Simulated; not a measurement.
# NbB₂/MoS₂/NbB₂, plane by plane

A film of MoS₂ between NbB₂ on both sides, with empty space beyond the electrodes. The atoms were relaxed with PBE with D3(BJ) dispersion.

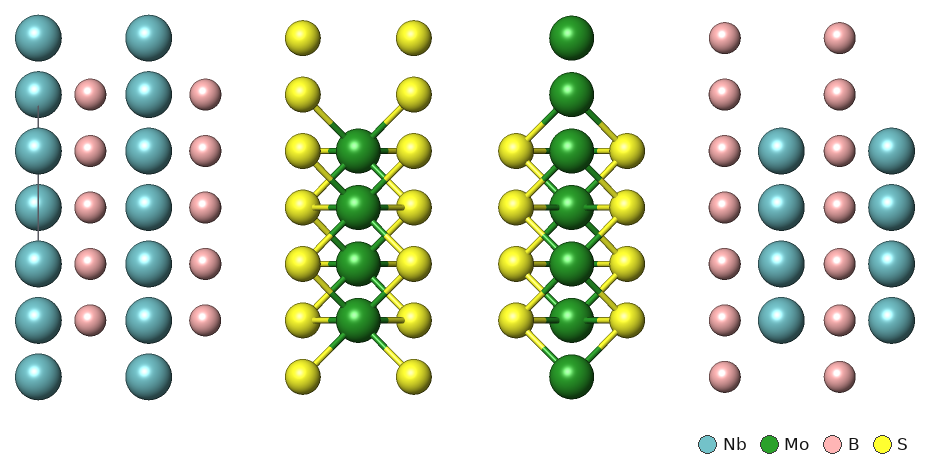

Left to right the picture shows four planes of NbB₂, six planes that each hold Mo or S, and four planes of NbB₂. From its first to its last plane the MoS₂ film measures 9.10 Å. On both sides the electrode's nearest plane stands 2.74 Å away. To share one net in the plane, the materials are stretched (+) or compressed (−) along the interface: NbB₂ by +1.9 %.

| plane | atoms | distance to the next (Å) |
| --- | --- | --- |
| 1 | 1 Nb | 1.46 |
| 2 | 2 B | 1.64 |
| 3 | 1 Nb | 1.59 |
| 4 | 2 B | 2.74 |
| 5 | 1 S | 1.56 |
| 6 | 1 Mo | 1.56 |
| 7 | 1 S | 2.87 |
| 8 | 1 S | 1.56 |
| 9 | 1 Mo | 1.56 |
| 10 | 1 S | 2.74 |
| 11 | 2 B | 1.59 |
| 12 | 1 Nb | 1.64 |
| 13 | 2 B | 1.46 |
| 14 | 1 Nb |  |

Run time: 54 s on 4 threads of Arm Neoverse V1, shared host (relaxation of atoms, PBE+D3(BJ), Nb2B4MoS2, 18 atoms, k-mesh 8×8×1, cutoff 420 eV).
